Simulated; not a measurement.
# wB97X/6-31G(d) (spherical functions) run of C4H10S2 (SMILES CCSSCC)

Aim: the vertical singlet–triplet gap of C4H10S2 at wB97X/6-31G* (spherical functions), from 2 runs. 

The calculation is run with an electronic-structure code.

49 further runs of the same task are left out: 49 set aside as unsound or not needed. Runs told in other sessions of the task aren't counted.

**1. Starting point**

C4H10S2 has 16 atoms, charge 0, and is taken as a singlet. SMILES: `CCSSCC`. Geometry: relaxed at PBE0-D4/def2-TZVP. This is one conformer, not always the lowest.

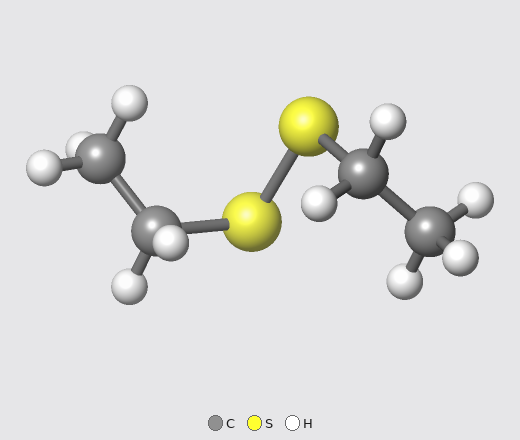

Viewed from a chosen angle; carbon grey, sulfur yellow, hydrogen white.

**2. The energy at wB97X/6-31G(d) (spherical functions)**

Contents of in.yaml:

```yaml
basis:
  gaussian:
    orbitals: 6-31G_st_-spherical.json
crystal:
  periodic: [false, false, false]
  atoms:
    - {symbol: C, position_ang: [-1.107960, 2.418770, -0.947470]}
    - {symbol: C, position_ang: [-1.500400, 1.003980, -0.586810]}
    - {symbol: S, position_ang: [-0.466410, -0.272370, -1.361530]}
    - {symbol: S, position_ang: [1.362540, 0.028510, -0.536130]}
    - {symbol: C, position_ang: [1.308930, -0.951930, 0.991690]}
    - {symbol: C, position_ang: [1.194470, -2.442280, 0.764730]}
    - {symbol: H, position_ang: [-1.765300, 3.137450, -0.450150]}
    - {symbol: H, position_ang: [-0.082750, 2.623330, -0.632640]}
    - {symbol: H, position_ang: [-1.171890, 2.579410, -2.025230]}
    - {symbol: H, position_ang: [-1.495590, 0.845960, 0.493940]}
    - {symbol: H, position_ang: [-2.507420, 0.763830, -0.943460]}
    - {symbol: H, position_ang: [0.497610, -0.574710, 1.618160]}
    - {symbol: H, position_ang: [2.248710, -0.693250, 1.490560]}
    - {symbol: H, position_ang: [2.041010, -2.815570, 0.185520]}
    - {symbol: H, position_ang: [1.166100, -2.974380, 1.719720]}
    - {symbol: H, position_ang: [0.278330, -2.676770, 0.219090]}
hamiltonian:
  xc: {name: wB97X}
accuracy: high
output: {orbitals: {seedname: orbitals}}
```

The basis set 6-31G* is read from a file made from the Basis Set Exchange's data (not shown).

The run is started by

```console
$ dft run in.yaml --threads 1 --pin off --max-ram 3480MiB --events-out events.jsonl --progress --plain --runs-dir runs
```

Standard output:

```text
Warning: RAYON_NUM_THREADS=1 ignored (pool sized by the plan → 1); use --threads N
Functional definition: wB97X
  name "wB97X"
  parameter omega = 0.3/bohr
  parameter cx = 0.157706
  parameter cx1 = 0.726479
  parameter cx2 = 1.04760
  parameter cx3 = -5.70635
  parameter cx4 = 13.2794
  parameter css1 = -4.33879
  parameter css2 = 18.2308
  parameter css3 = -31.7430
  parameter css4 = 17.2901
  parameter cos1 = 2.37031
  parameter cos2 = -11.3995
  parameter cos3 = 6.58405
  parameter cos4 = -3.78132
  exchange = spin_sum(e_x_unif_sr(omega)*poly(b97_u_x, 1 - cx, cx1, cx2, cx3, cx4)) + cx*exact_x_sr(omega)
      + exact_x_lr(omega)
  correlation = spin_sum(e_c_pw_same_spin*poly(b97_u_same, 1, css1, css2, css3, css4))
      + integral(e_c_pw_opposite_spin*poly(b97_u_opposite, 1, cos1, cos2, cos3, cos4))
2798 factors; integrals over basis functions are off by at most 9.4e-9 eV
490 factors; integrals over basis functions are off by at most 2.6e-9 eV
mean field evaluation 1: about -25977.1921 eV, gradient 3.2e1 eV
mean field evaluation 2: about -25978.6546 eV, gradient 2.1e1 eV
mean field evaluation 4: about -25979.6916 eV, gradient 8.8e-1 eV
mean field evaluation 8: about -25979.9716 eV, gradient 6.8e-2 eV
mean field evaluation 16: about -25979.9716 eV, gradient 3.2e-5 eV
mean field -25979.97164442 eV, -954.7463480752 hartree, gradient 4.0e-8 eV, S^2 0.000000; 0 other end points of the search recorded, 0 dependent functions left out
reference -25979.97164160 eV, -954.7463479715 hartree; 33, 33 occupied and 79, 79 virtual orbitals, 2798 factors
Total energy: -25979.97164160 eV, -954.7463479715 hartree
```

Run time: 65 s. Hardware: 1 thread of Arm Neoverse V1, shared host; peak memory 0.87 GiB.

**3. The triplet at the same level**

Contents of job.yaml:

```yaml
crystal:
  periodic: [false, false, false]
  atoms:
    - {symbol: C, position_ang: [-1.107960, 2.418770, -0.947470]}
    - {symbol: C, position_ang: [-1.500400, 1.003980, -0.586810]}
    - {symbol: S, position_ang: [-0.466410, -0.272370, -1.361530]}
    - {symbol: S, position_ang: [1.362540, 0.028510, -0.536130]}
    - {symbol: C, position_ang: [1.308930, -0.951930, 0.991690]}
    - {symbol: C, position_ang: [1.194470, -2.442280, 0.764730]}
    - {symbol: H, position_ang: [-1.765300, 3.137450, -0.450150]}
    - {symbol: H, position_ang: [-0.082750, 2.623330, -0.632640]}
    - {symbol: H, position_ang: [-1.171890, 2.579410, -2.025230]}
    - {symbol: H, position_ang: [-1.495590, 0.845960, 0.493940]}
    - {symbol: H, position_ang: [-2.507420, 0.763830, -0.943460]}
    - {symbol: H, position_ang: [0.497610, -0.574710, 1.618160]}
    - {symbol: H, position_ang: [2.248710, -0.693250, 1.490560]}
    - {symbol: H, position_ang: [2.041010, -2.815570, 0.185520]}
    - {symbol: H, position_ang: [1.166100, -2.974380, 1.719720]}
    - {symbol: H, position_ang: [0.278330, -2.676770, 0.219090]}
basis:
  gaussian: {orbitals: 6-31G_st_-spherical.json}
magnetization: {spin_polarized: true, initial_magnetization: 2}
output: {orbitals: {seedname: orbitals}}
hamiltonian: {xc: {name: wB97X}}
accuracy: high
```

The basis set 6-31G* is read from a file made from the Basis Set Exchange's data (not shown).

The run is started by

```console
$ dft run job.yaml --threads 1 --pin off --max-ram 3480MiB --events-out events.jsonl --progress --plain --runs-dir runs
```

Standard output:

```text
Warning: RAYON_NUM_THREADS=1 ignored (pool sized by the plan → 1); use --threads N
Functional definition: wB97X
  name "wB97X"
  parameter omega = 0.3/bohr
  parameter cx = 0.157706
  parameter cx1 = 0.726479
  parameter cx2 = 1.04760
  parameter cx3 = -5.70635
  parameter cx4 = 13.2794
  parameter css1 = -4.33879
  parameter css2 = 18.2308
  parameter css3 = -31.7430
  parameter css4 = 17.2901
  parameter cos1 = 2.37031
  parameter cos2 = -11.3995
  parameter cos3 = 6.58405
  parameter cos4 = -3.78132
  exchange = spin_sum(e_x_unif_sr(omega)*poly(b97_u_x, 1 - cx, cx1, cx2, cx3, cx4)) + cx*exact_x_sr(omega)
      + exact_x_lr(omega)
  correlation = spin_sum(e_c_pw_same_spin*poly(b97_u_same, 1, css1, css2, css3, css4))
      + integral(e_c_pw_opposite_spin*poly(b97_u_opposite, 1, cos1, cos2, cos3, cos4))
2799 factors; integrals over basis functions are off by at most 9.4e-9 eV
490 factors; integrals over basis functions are off by at most 2.6e-9 eV
mean field evaluation 1: about -25972.6728 eV, gradient 2.1e1 eV
mean field evaluation 2: about -25974.1213 eV, gradient 1.4e1 eV
mean field evaluation 4: about -25975.0188 eV, gradient 7.5e-1 eV
mean field evaluation 8: about -25975.3307 eV, gradient 1.5e-1 eV
mean field evaluation 16: about -25975.3319 eV, gradient 5.1e-3 eV
mean field evaluation 32: about -25975.3319 eV, gradient 2.6e-5 eV
mean field -25975.33192917 eV, -954.5758416846 hartree, gradient 2.4e-8 eV, S^2 2.011075; 2 other end points of the search recorded, 0 dependent functions left out
reference -25975.33192655 eV, -954.5758415883 hartree; 34, 32 occupied and 78, 80 virtual orbitals, 2799 factors
Total energy: -25975.33192655 eV, -954.5758415883 hartree
```

Run time: 4.5 min. Hardware: 1 thread of Arm Neoverse V1, shared host; peak memory 1.5 GiB.

**4. What came out**

Level: wB97X/6-31G* (spherical functions).

| quantity | value |
| --- | --- |
| singlet: total energy | -954.74635 Eh |
| singlet: HOMO energy | -8.94 eV |
| singlet: LUMO energy | 2.26 eV |
| singlet: HOMO–LUMO gap | 11.20 eV |
| triplet: total energy | -954.57584 Eh |
| triplet: HOMO energy (highest over α and β) | -4.32 eV |
| triplet: LUMO energy (lowest over α and β) | -2.33 eV |
| triplet: ⟨S²⟩ | 2.011 |
| vertical energy of the triplet above the singlet | 4.640 eV |

**Reading.** At this shape the triplet lies 4.64 eV (107 kcal/mol) above the singlet.
